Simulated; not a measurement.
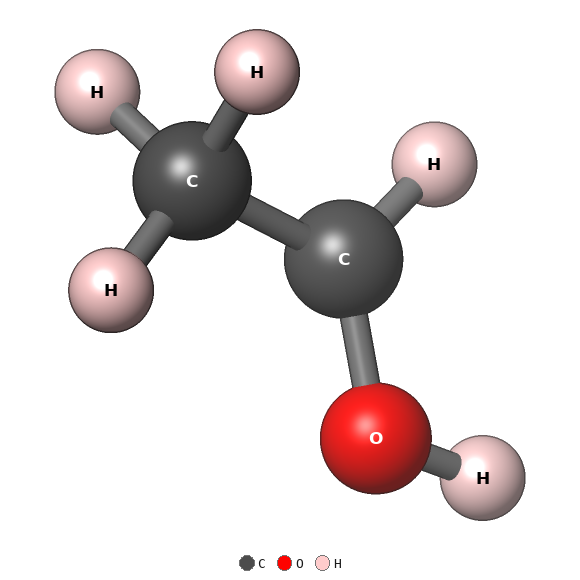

The species has charge +1 and is a spin singlet. The computed structure is the end point of a PBE-D4/def2-SVP optimisation. No frequency run is at hand to confirm it as a minimum. Level of theory: RKS PBE-D4/def2-SVP.

**Estimate the dispersion correction.**

−6.5 kJ/mol.

A run of the calculation behind this (8 atoms in its input) took 22 s of wall time on 2 threads of Arm Neoverse N1. The host was shared with other jobs. The program was a development build.
